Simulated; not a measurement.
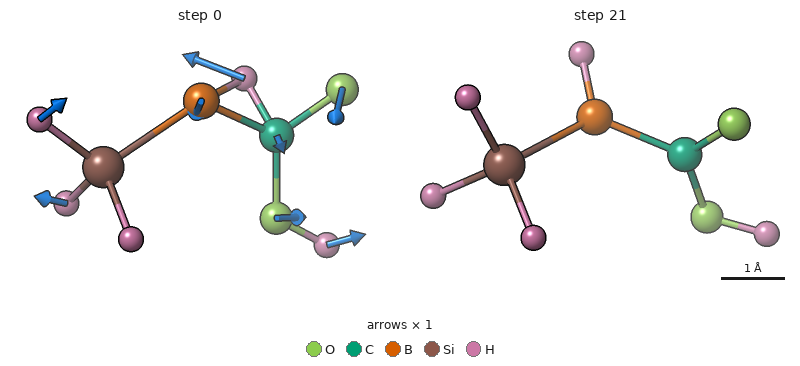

The structure of CH$_{5}$BO$_{2}$Si before (left) and after (right) a relaxation, at one scale. The blue arrows give the displacements, at their true length.

Style: ball-and-stick. Shown at a tilt.

The run was meant to prepare an end point of a later path (hydrogen shift) calculation, from a guessed geometry; whether the relaxed structure still is that end point isn't judged here.

Computed with RKS PBE-D4/6-31G.

Input
```yaml
crystal:
  periodic: [false, false, false]
  atoms:
    - { symbol: O, position_ang: [0.2384, -2.6589, 0.1941] }
    - { symbol: C, position_ang: [0.2173, -1.3706, 0.3578] }
    - { symbol: O, position_ang: [0.7211, -0.8409, 1.5175] }
    - { symbol: B, position_ang: [-0.2671, -0.4063, -0.7484] }
    - { symbol: Si, position_ang: [-0.3109, 1.5049, -0.5314] }
    - { symbol: H, position_ang: [1.1209, -1.435, 2.252] }
    - { symbol: H, position_ang: [-0.77916, -1.49625, -0.06572] }
    - { symbol: H, position_ang: [1.1152, 1.9793, -0.3526] }
    - { symbol: H, position_ang: [-0.8964, 2.1729, -1.6558] }
    - { symbol: H, position_ang: [-1.0899, 1.8724, 0.7039] }
basis:
  gaussian: { orbitals: "6-31G" }
hamiltonian:
  xc: pbe
  dispersion: d4
relax:
  f_tol: 0.02
  max_steps: 50
```

Command:
```bash
dft run input.yaml --threads 1 --pin off --max-ram 2048MiB --backend cpu --events-out ev --progress --plain --runs-dir out
```

Q: Summarise the run.

A: After 20 accepted moves (21 points after the start) the energy has fallen by 5.264 eV. Largest force component: 6.8 eV/Å at the start, 0.009 eV/Å at the end. The line search rejected the trial step at point 9 of the run, counted from 0. The largest move after the best rigid fit is that of O1, 1.24 Å. By element the largest moves are O 1.24 Å, H 1.11 Å, B 0.86 Å, C 0.33 Å, Si 0.04 Å. Among the contacts that change: C2–H7 1.090 → 2.370 Å, B4–H7 1.384 → 1.203 Å, B4–Si5 1.924 → 2.025 Å, Si5–H9 1.433 → 1.517 Å. Bonds break: C2–H7 (1.09 → 2.37 Å). Bond angles that change, for instance: C2–B4–H7 43.2° → 118.2°, Si5–B4–H7 135.9° → 120.2°, C2–O3–H6 121.7° → 110.3°.

Timing: the PBE-D4/6-31G relaxation behind this (10 atoms in its input) took 56 s of wall time on one thread of Arm Neoverse V2, with a peak memory of 0.16 GiB. The host was shared with other jobs. The program was a development build.
